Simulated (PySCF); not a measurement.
## NMR shielding calculation of C4H7BSi

C4H7BSi, computed with GIAO LC-wPBE/6-31++G** NMR shielding, non-relativistic, gas phase (PySCF 2.14.0).

The geometry comes from this level: GFN2-xTB. Figures and captions count atoms from 1; the log counts them from 0 in places.

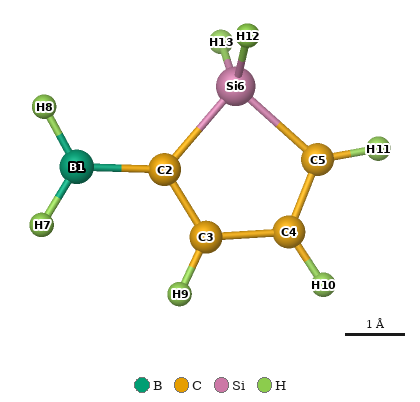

Figure 1. The structure as given in the input (ball-and-stick view, seen at a tilt; atoms are numbered from 1 in the order of the input). Bond lengths as drawn: B–C 1.53 Å, B–H 1.17 Å, C–C 1.34 to 1.45 Å, C–H 1.08 Å, C–Si 1.89 to 1.90 Å and H–Si 1.46 Å.

The input
```
{"job": {"kind": "nmr", "xc": "LC-wPBE", "basis": "6-31++G**", "pop": false}, "charge": 0, "multiplicity": 1}
B      2.244668    -0.120894    -0.551883
C      0.756584    -0.069020    -0.199252
C     -0.106957    -1.088855    -0.448085
C     -1.492237    -0.917093    -0.066405
C     -1.799464     0.255436     0.507941
Si    -0.241425     1.319847     0.622194
H      2.695550    -1.072598    -1.067841
H      2.941263     0.789512    -0.308690
H      0.201014    -2.015221    -0.915868
H     -2.203431    -1.711279    -0.251621
H     -2.798881     0.493818     0.832243
H     -0.343291     2.541348    -0.178737
H      0.142220     1.595485     2.008277
```

The first line tells a small driver script what to run in PySCF; the rest is the geometry in Å.

Command:
```bash
OMP_NUM_THREADS=1 python <driver script> task.json out
```

The program's output
```
coarse grid: 11400 points
cycle   1  E = -470.7063291765  dE =  9.887e-01  |g| = 3.182e-01  |ddm| = 5.086e+00
cycle   2  E = -470.7335290142  dE = -2.720e-02  |g| = 2.121e-01  |ddm| = 2.444e+00
cycle   3  E = -470.7445299478  dE = -1.100e-02  |g| = 6.132e-02  |ddm| = 4.872e-01
cycle   4  E = -470.7458205335  dE = -1.291e-03  |g| = 1.770e-02  |ddm| = 3.021e-01
cycle   5  E = -470.7459353849  dE = -1.149e-04  |g| = 4.457e-03  |ddm| = 8.140e-02
cycle   6  E = -470.7459522080  dE = -1.682e-05  |g| = 2.142e-03  |ddm| = 3.581e-02
cycle   7  E = -470.7459562014  dE = -3.993e-06  |g| = 9.998e-04  |ddm| = 2.253e-02
final grid: 105576 points
cycle   8  E = -470.6745945957  dE = -4.327e-05  |g| = 3.820e-03  |ddm| = 7.472e-02
cycle   9  E = -470.6745977623  dE = -3.167e-06  |g| = 2.588e-03  |ddm| = 2.475e-02
cycle  10  E = -470.6745995848  dE = -1.822e-06  |g| = 2.766e-04  |ddm| = 5.541e-03
cycle  11  E = -470.6745996160  dE = -3.122e-08  |g| = 1.785e-04  |ddm| = 1.572e-03
cycle  12  E = -470.6745996421  dE = -2.610e-08  |g| = 5.533e-05  |ddm| = 9.405e-04
cycle  13  E = -470.6745996315  dE =  1.067e-08  |g| = 3.349e-05  |ddm| = 2.944e-04
cycle  14  E = -470.6745996325  dE = -1.061e-09  |g| = 9.116e-06  |ddm| = 3.009e-04
cycle  15  E = -470.6745996326  dE = -8.220e-11  |g| = 3.689e-06  |ddm| = 1.218e-04
```

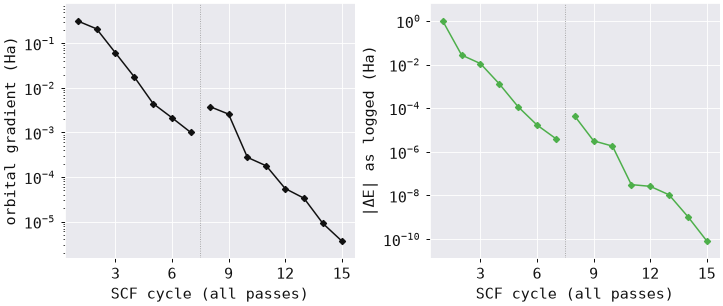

Figure 2. Convergence of the self-consistent field: orbital gradient and size of the energy change against the SCF cycle. The dotted line marks the change from a coarse to the final integration grid. The first 7 cycles use a coarse grid, the final grid takes over at cycle 8, and the field converges after 15 cycles in all.

```
converged SCF energy = -470.6745996326

GIAO shielding tensors (ppm)
atom      isotropic    diamagn.    paramagn.     s11        s22        s33       span
  0 B       44.083     199.090    -155.008     -6.189      0.311    138.127    144.316
  1 C       60.286     250.757    -190.471    -34.423     13.282    201.999    236.421
  2 C       26.453     266.168    -239.714    -82.891     17.463    144.789    227.680
  3 C       55.541     255.340    -199.800    -58.315     64.973    159.964    218.280
  4 C       53.834     268.392    -214.558    -57.522     32.965    186.059    243.581
  5 Si     444.596     879.140    -434.544    371.818    461.470    500.502    128.684
  6 H       24.574      31.091      -6.517     19.012     27.244     27.466      8.454
  7 H       24.658      30.736      -6.078     19.012     26.780     28.181      9.169
  8 H       23.455      31.266      -7.811     20.435     23.198     26.732      6.298
  9 H       24.172      27.543      -3.372     21.329     23.122     28.064      6.735
 10 H       24.440      29.851      -5.411     21.661     24.945     26.714      5.053
 11 H       27.253      29.687      -2.433     24.154     25.245     32.361      8.207
 12 H       27.251      29.695      -2.444     24.152     25.242     32.360      8.208
```

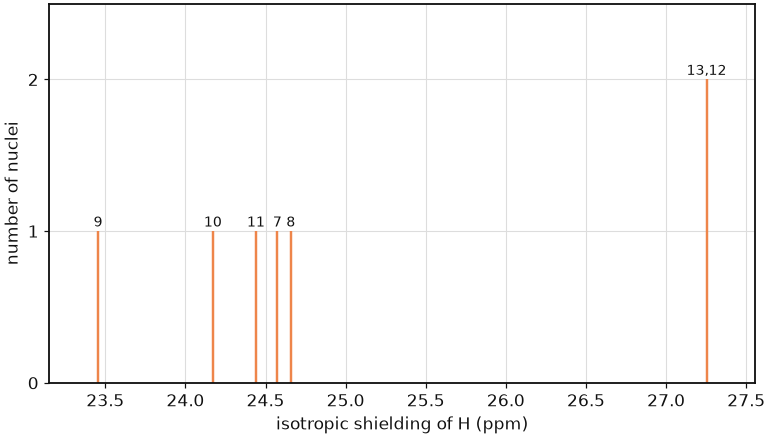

Figure 3. Isotropic shieldings of the hydrogen nuclei in this fixed geometry, labelled by atom number; shielding grows to the right, so chemical shift grows to the left. The least shielded is H9 (23.5 ppm), the most shielded H12 (27.3 ppm).

Key numbers

- outcome: converged
- total energy: −470.674600 hartree
- HOMO: −9.66 eV
- LUMO: −0.36 eV
- dipole moment: 1.70 D
- isotropic shielding, B: 44.1 ppm
- isotropic shielding, C: 26.5 to 60.3 ppm
- isotropic shielding, Si: 444.6 ppm
- isotropic shielding, H: 23.5 to 27.3 ppm
- hardware: 1 CPU thread, shared host
- wall time: 29 s
- peak memory: 0.73 GiB

Settings chosen away from the usual ones: LC-wPBE/6-31++G**.

Hardware: one thread of Arm Neoverse V1. The machine was shared with other jobs.
